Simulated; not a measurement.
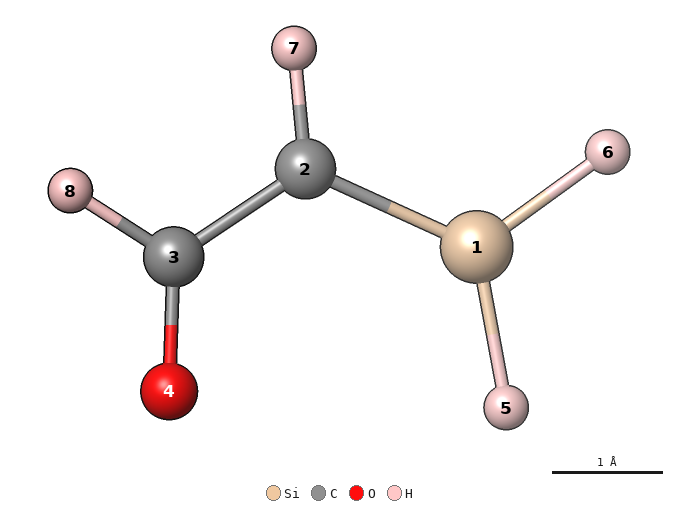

Orthographic view. Depth is shown by fading: the farther an atom, the more it takes the colour of the background. The computed structure is the end point of a PBE-D4/def2-SVP optimisation. No frequency run is at hand to confirm it as a minimum.

List all interatomic distances (Å) as a matrix.

| atom | Si1 | C2 | C3 | O4 | H5 | H6 | H7 | H8 |
| --- | --- | --- | --- | --- | --- | --- | --- | --- |
| Si1 | 0.00 |  |  |  |  |  |  |  |
| C2 | 1.74 | 0.00 |  |  |  |  |  |  |
| C3 | 2.82 | 1.47 | 0.00 |  |  |  |  |  |
| O4 | 3.15 | 2.40 | 1.23 | 0.00 |  |  |  |  |
| H5 | 1.49 | 2.87 | 3.38 | 3.14 | 0.00 |  |  |  |
| H6 | 1.49 | 2.81 | 4.14 | 4.63 | 2.52 | 0.00 |  |  |
| H7 | 2.48 | 1.10 | 2.21 | 3.34 | 3.82 | 3.06 | 0.00 |  |
| H8 | 3.81 | 2.19 | 1.13 | 2.05 | 4.50 | 5.00 | 2.45 | 0.00 |

Run time: the run behind this (8 atoms in its input) needed 34 s (wall time) on 2 threads of Arm Neoverse V2. The host was shared, so the time is rough. The program was a development build.
